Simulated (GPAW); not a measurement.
# AlN: crystal density minus free atoms

AlN in the cubic space group Fm3̄m, with a = 4.079 Å. The map shows the electron density less that of free, spherical, neutral atoms set at the same places, in a plane through an Al atom and its nearest N neighbour. It comes from a PBE density from GPAW (a 550 eV cutoff and 8 × 8 × 8 k-points). The geometry is the one relaxed with PBE. Red marks more electrons than in the free atoms, blue fewer; grey discs hide the 0.65 Å about each nucleus in or near the plane.

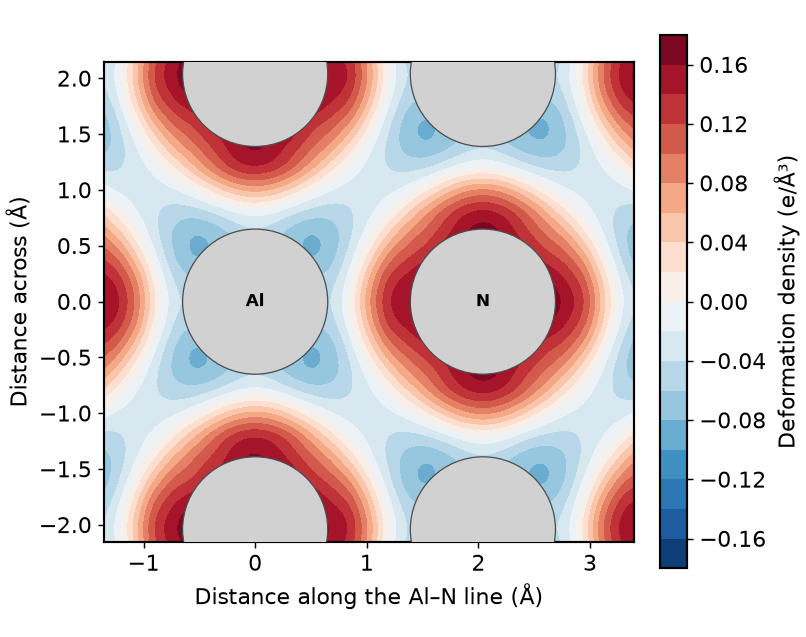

Al and N are 2.04 Å apart. Halfway between them the deformation density is 0.081 e/Å³. Counted over the region closer to an atom than to any other, the charges are N −0.46 e and Al +0.46 e (positive where electrons were lost). In the whole cell, more than half an ångström from the nuclei, the deformation density runs from −0.110 to 0.197 e/Å³. AlN normally takes another structure (P6₃mc).

Values given without a source come from calculations.

Run time: 4.2 s on 4 MPI ranks of Arm Neoverse V1, shared host (GPAW, SCF and density, PBE, AlN, 2 atoms, k-mesh 8×8×8, cutoff 550 eV).
